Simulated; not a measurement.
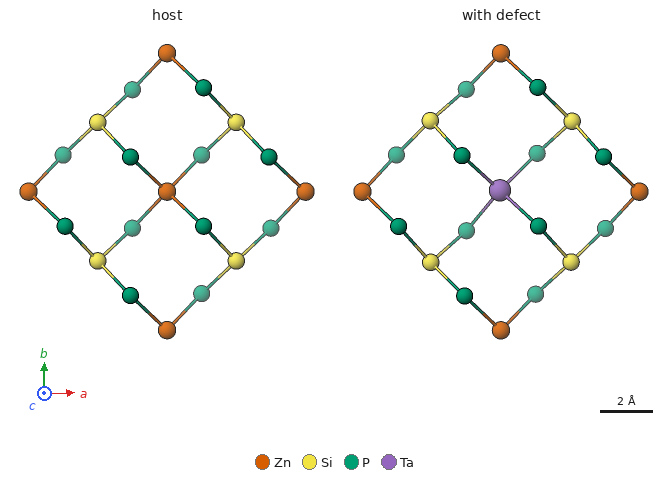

Left: perfect ZnSiP$_{2}$. Right: the same region with one point defect, after relaxing the atoms in a supercell of 64 sites. Style: ball-and-stick. Shown: the atoms within 5.4 Å of one point, in a slice 4.2 Å thick across the line of sight, along the c axis.

Theory: DFT, PBEsol, PAW, plane waves. Settings: plane-wave cutoff 420 eV; k-point mesh 1 × 1 × 1; mesh shifted by (0.25, 0.25, 0.25); collinear spin. Fermi-Dirac smearing of 0.01 eV. A uniform background neutralises the charged cell. The axes drawn are those of the host's conventional cell.

What kind of defect was made?

A zinc atom is replaced by tantalum.

The charge state of the cell is +2.

How does the lattice respond?

In the host the Zn atom has 4 P at 2.34 Å; the Ta atom ends with 4 P at 2.40 to 2.42 Å. Of the host's atoms, a phosphorus atom moves furthest from its site, by 0.11 Å. The Ta atom itself moves 0.07 Å from where it was put. The cell's net moment is 1.00 μB.

Limits of the set-up: the cell is charged, on a uniform background, and energies carry no finite-size correction.

Cost: the run behind this (64 atoms in its input, 3 SCF iterations) took 12 s of wall time on one NVIDIA GB300 GPU, with 8 threads of Arm Neoverse V2. The machine was shared, so the time is rough. The program was a development build.
